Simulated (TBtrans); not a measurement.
# Butadienedithiol between adatoms on two Al(111) faces, 3 x 3 cell: one junction, two ways to compute it

The conductance of butadienedithiol between adatoms on two Al(111) faces, 3 x 3 cell, counted for one cell of the surface net, at zero bias, for electrons of each energy, on one geometry (PBE, SIESTA), by DZP basis; SZP basis. SZ, SZP and DZP are atomic-orbital bases of growing size. The atoms stand where they were built, without relaxation. Both spins are treated alike.

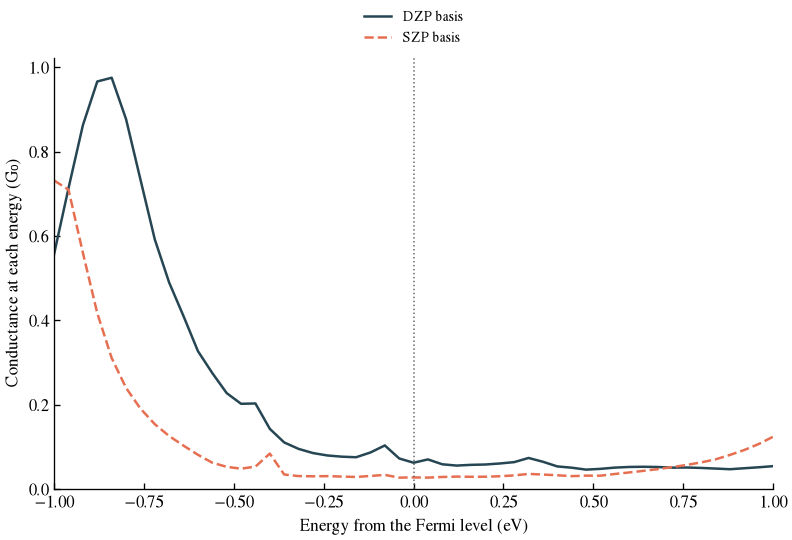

| run | conductance at the Fermi level (G₀ = 2e²/h) |
| --- | --- |
| DZP basis | 0.0627 |
| SZP basis | 0.0278 |

At the Fermi level the largest conductance, 0.0627 G₀ (DZP basis), is 2.3 times the smallest, 0.0278 G₀ (SZP basis). The largest difference from the first one anywhere in the window is 0.66 G₀. Peaks and dips narrower than the step between energies can be missed or misdrawn.

Wall times in the study that this comes from, which may hold more runs than are used here (TBtrans, transmission, PBE, Al37H2C2S, 84 atoms, k-mesh 4×4×2, transverse mesh 4×4), all on 4 MPI ranks of Arm Neoverse V1, shared host:

| basis | wall time |
| --- | --- |
| DZP | 10 min |
| SZP | 3.5 min |

Each time is that of one step. Some steps read the files of earlier runs, which need not all be listed here.
